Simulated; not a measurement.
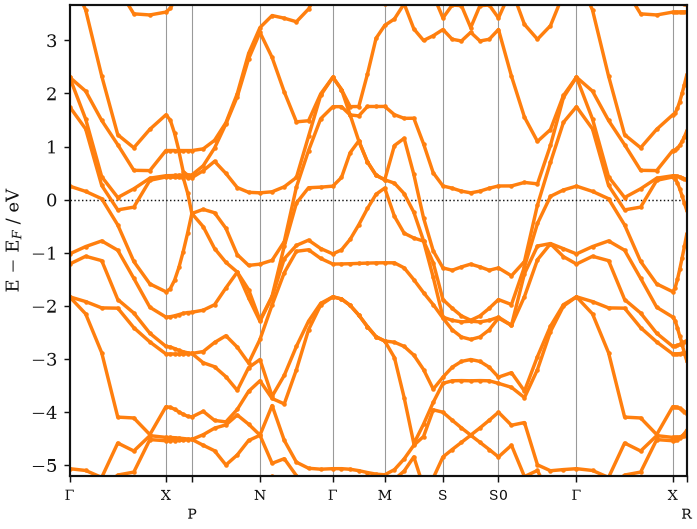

Band structure. Energies are counted from the Fermi level. The path runs straight from each named point to the next. The path has few k points, so lines between them are rough.

What lattice type does the k path imply?

A body-centred tetragonal lattice: the path Γ–X–P–N–Γ–M–S–S0–Γ–X–R runs through the special points of its Brillouin zone.

Calculation on TlB₂Os₂, space group I4/mmm, 5 atoms in the cell; a = 3.66 Å, b = 3.66 Å, c = 5.45 Å, α = 70.40°, β = 70.40°, γ = 90.00°.

Level of theory: DFT with r2SCAN, PAW plane waves, no spin polarisation, 10×10×10 k mesh, cold smearing of 0.15 eV.

Metal, semiconductor or insulator?

A metal: bands cross the Fermi level along this path.

Which levels at X lie nearest to the Fermi level?

At X the nearest levels lie 1.74 eV below and 0.43 eV above the Fermi level.

The structure was built from a prototype or by substitution, so it need not be a known phase. The cell is at 15 GPa in this functional. Spin-orbit coupling is left out, which matters for Tl and Os.

Timing: the run behind this (5 atoms in its input) took 69 s of wall time on one thread (processor not recorded). The program was a development build.
